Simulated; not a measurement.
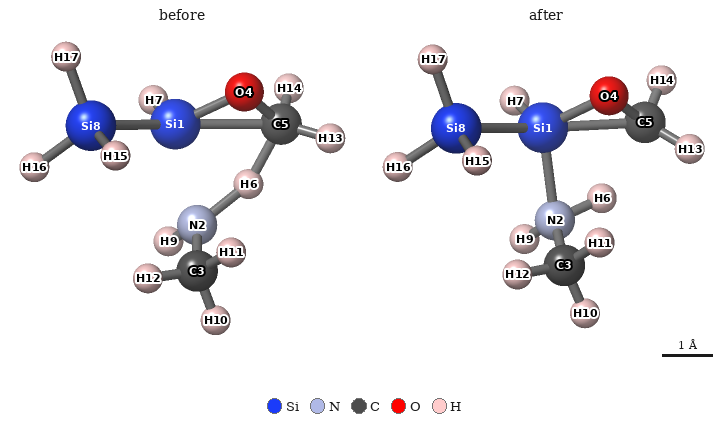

The structure of C2H11NOSi2 (coarse preliminary run) before (left) and after (right) a saddle-point search, at one scale.

A ball-and-stick model, seen from a free direction.

The reaction that was planned forms N2–H6, Si1–C5 and breaks Si1–N2, C5–H6 (atoms numbered from 1 in input order).

Level of theory: RKS PBE0-D4/def2-SVP.

**What changed between the two?**

The search converged after 23 steps with a largest force component of 0.0021 eV/Å and a curvature of −5.10 eV/Å² along the mode that it followed. The atom that moves furthest after the best rigid fit is H6 (0.37 Å). By element the largest moves are H 0.37 Å, N 0.16 Å, C 0.13 Å, O 0.12 Å, Si 0.12 Å. Some distances before and after: C5–H6 1.390 → 1.779 Å, N2–H6 1.355 → 1.126 Å, Si1–N2 2.118 → 1.909 Å, Si1–C5 2.189 → 2.112 Å. Bond angles that change, for instance: Si1–C5–H14 108.3° → 117.6°, Si1–C5–H13 142.1° → 133.8°, O4–Si1–H7 115.7° → 122.6°.

The run behind this (17 atoms in its input) needed 88 s (wall time) on one NVIDIA H100 GPU, with 3 threads (processor not recorded). The GPU was shared, and the program was a development build.
